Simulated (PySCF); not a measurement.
NMR shielding calculation of C$_{6}$H$_{9}$NS

C$_{6}$H$_{9}$NS, computed with common gauge origin wB97X/pcSseg-1 NMR shielding, non-relativistic, gas phase (PySCF 2.14.0).

Some settings of this run were made unusual or wrong on purpose. The geometry comes from this level: GFN2-xTB. Figures and captions count atoms from 1; the log counts them from 0 in places.

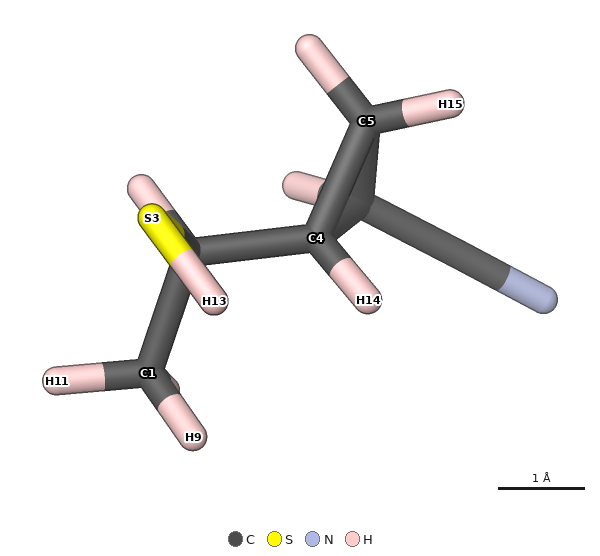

*The structure (stick view, seen at a tilt; atoms are numbered from 1 in the order of the input).*

Bond lengths as drawn: C–C 1.42 to 1.52 Å, C–H 1.08 to 1.09 Å, C–N 1.14 Å, C–S 1.84 Å and H–S 1.33 Å.

### The input
```
{"job": {"kind": "nmr", "xc": "wB97X", "basis": "pcSseg-1", "pop": false, "gauge": [0, 0, 50], "scf": {"max_cycle": 86}}, "charge": 0, "multiplicity": 1}
C     -1.945055    -0.355921     0.788948
C     -0.981507    -0.071624    -0.352247
S     -1.668143     1.211624    -1.482826
C      0.373658     0.361190     0.137233
C      1.583111     0.207406    -0.722431
C      1.406009    -0.697876     0.472694
C      2.217954    -0.494010     1.618189
N      2.859815    -0.310542     2.548411
H     -2.072853     0.527955     1.411534
H     -1.558836    -1.161227     1.411540
H     -2.916415    -0.650204     0.399709
H     -0.888881    -0.948541    -0.998407
H     -1.725424     2.180690    -0.571621
H      0.345748     1.223158     0.795909
H      2.351062     0.964399    -0.674644
H      1.463503    -0.238919    -1.698217
H      1.149255    -1.735529     0.292875
```

The first line tells a small driver script what to run in PySCF; the rest is the geometry in Å.

Hardware: 1 CPU thread, shared host.

Run as:
```bash
OMP_NUM_THREADS=1 python <driver script> task.json out
```

### Log
```
final grid: 138336 points
cycle   1  E = -686.7356892466  dE =  1.537e+00  |g| = 5.737e-01  |ddm| = 3.715e+00
cycle   2  E = -686.6978808485  dE =  3.781e-02  |g| = 7.995e-01  |ddm| = 1.279e+00
cycle   3  E = -686.8305329713  dE = -1.327e-01  |g| = 6.384e-02  |ddm| = 6.440e-01
cycle   4  E = -686.8315013430  dE = -9.684e-04  |g| = 3.869e-02  |ddm| = 1.244e-01
cycle   5  E = -686.8318565571  dE = -3.552e-04  |g| = 8.130e-03  |ddm| = 4.584e-02
cycle   6  E = -686.8318772562  dE = -2.070e-05  |g| = 2.351e-03  |ddm| = 1.657e-02
cycle   7  E = -686.8318792458  dE = -1.990e-06  |g| = 7.126e-04  |ddm| = 5.155e-03
cycle   8  E = -686.8318794713  dE = -2.255e-07  |g| = 1.931e-04  |ddm| = 2.311e-03
cycle   9  E = -686.8318794881  dE = -1.679e-08  |g| = 6.422e-05  |ddm| = 5.496e-04
cycle  10  E = -686.8318794902  dE = -2.160e-09  |g| = 1.540e-05  |ddm| = 1.812e-04
cycle  11  E = -686.8318794904  dE = -1.955e-10  |g| = 7.350e-06  |ddm| = 4.926e-05
converged SCF energy = -686.8318794904

GIAO shielding tensors (ppm)
atom      isotropic    diamagn.    paramagn.     s11        s22        s33       span
  0 C      773.126    2052.473   -1279.346     57.797   1065.840   1195.743   1137.946
  1 C      630.743     292.696     338.047   -221.203    836.992   1276.440   1497.643
  2 S     1880.241    -500.665    2380.906   -250.011    130.643   5760.091   6010.103
  3 C      554.452    1289.627    -735.175    175.917    678.926    808.513    632.595
  4 C     -185.568   -1742.373    1556.805   -646.120   -330.279    419.695   1065.815
  5 C      231.342     705.626    -474.283   -210.203    261.295    642.936    853.139
  6 C      154.224     712.313    -558.090     14.380     93.058    355.233    340.854
  7 N      987.656    3001.692   -2014.036     31.391   1320.962   1610.615   1579.224
  8 H      831.323    3201.490   -2370.167    -28.086   1204.387   1317.668   1345.754
  9 H      624.502    2877.064   -2252.563   -147.299    911.027   1109.778   1257.078
 10 H      204.455    -209.986     414.441   -545.579    281.756    877.187   1422.766
 11 H     -242.674   -2426.660    2183.987  -1049.028   -412.680    733.687   1782.714
 12 H     1395.153    2435.612   -1040.459   -697.500   2051.664   2831.296   3528.795
 13 H      671.501    2863.477   -2191.976    -97.932   1003.773   1108.661   1206.593
 14 H     -126.574    -911.912     785.338   -776.508   -177.129    573.915   1350.424
 15 H     -647.287   -4074.582    3427.295  -1115.050  -1023.520    196.709   1311.758
 16 H      -21.586    -343.955     322.369   -647.520    -59.645    642.406   1289.926
```

### Outcome

- outcome: converged
- total energy: −686.831879 hartree
- HOMO: −9.58 eV
- LUMO: 2.38 eV
- dipole moment: 2.89 D
- isotropic shielding, C: −185.6 to 773.1 ppm
- isotropic shielding, S: 1880.2 ppm
- isotropic shielding, N: 987.7 ppm
- isotropic shielding, H: −647.3 to 1395.2 ppm
- wall time: 41 s
- peak memory: 0.99 GiB

### Diagnosis

Some settings of this run were drawn to be unusual or wrong; see gauge = [0, 0, 50]. It converged; results that depend on the unusual settings are not reference values.

Hardware: one thread of Arm Neoverse N1. The machine was shared with other jobs.
